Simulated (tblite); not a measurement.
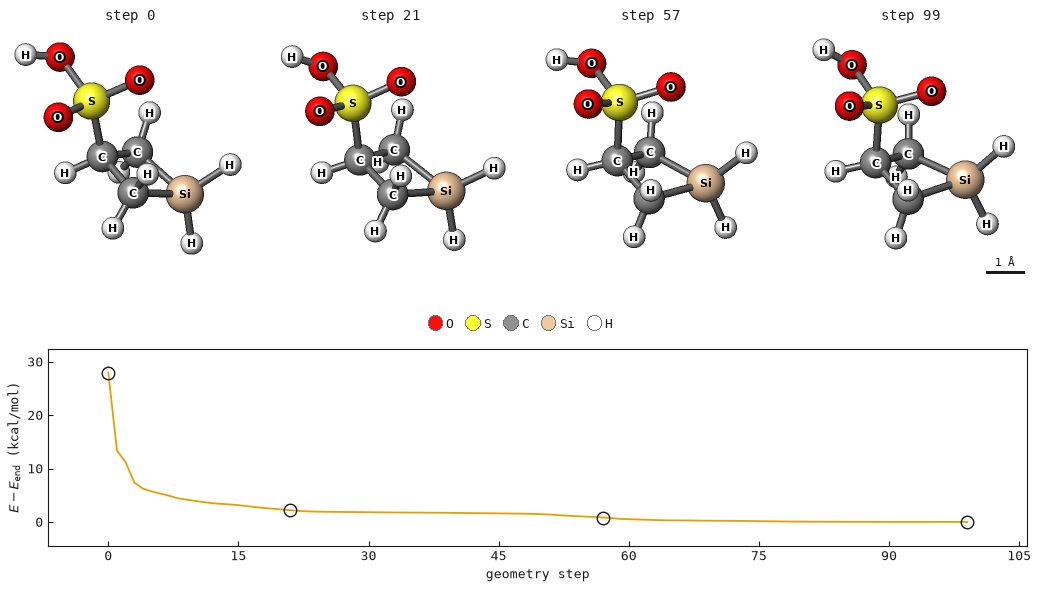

Frames of a relaxation of C3H8O3SSi, marked on the history of the run. A ball-and-stick model, seen from a free direction.

These are results of tblite 0.8.0, GFN2-xTB geometry optimisation, gas phase, not measurements. 

Describe the path.

Answer. Over 99 geometry steps the energy falls by 28.0 kcal/mol. The largest move after the best rigid fit is that of an H atom, 0.68 Å. Largest moves by element: H 0.68 Å, O 0.64 Å, Si 0.42 Å, C 0.24 Å, S 0.23 Å. Among the contacts that change: S–Si 3.737 → 3.237 Å, O–S 1.518 → 1.431 Å, C–Si 1.846 → 1.918 Å, C–H 1.130 → 1.089 Å. Among the angles between lasting bonds that change: C–Si–H 108.7° → 121.5°, S–C–C 116.7° → 104.9°, O–S–O 106.4° → 118.1°. Among other motions, torsion angles change about C–C by about 30°, C–C by about 20°. The run took 1.3 s on 1 thread of Arm Neoverse N1 (shared host). From step 0 to 21: an O atom moves most (0.31 Å), energy −25.8 kcal/mol. From step 21 to 57: an H atom moves most (0.52 Å), energy −1.37 kcal/mol. From step 57 to 99: an H atom moves most (0.36 Å), energy −0.83 kcal/mol.

| step | E − E(0), kcal/mol |
| --- | --- |
| 0 | 0.00 |
| 1 | -14.59 |
| 2 | -16.78 |
| 3 | -20.59 |
| 4 | -21.72 |
| 5 | -22.25 |
| 6 | -22.63 |
| 7 | -23.04 |
| 8 | -23.51 |
| 9 | -23.77 |
| 10 | -24.01 |
| 15 | -24.81 |
| 19 | -25.48 |
| 24 | -26.02 |
| 29 | -26.12 |
| 33 | -26.18 |
| 38 | -26.23 |
| 43 | -26.32 |
| 47 | -26.39 |
| 52 | -26.68 |
| 57 | -27.12 |
| 62 | -27.54 |
| 66 | -27.67 |
| 71 | -27.74 |
| 76 | -27.82 |
| 80 | -27.89 |
| 85 | -27.92 |
| 90 | -27.94 |
| 94 | -27.95 |
| 99 | -27.95 |
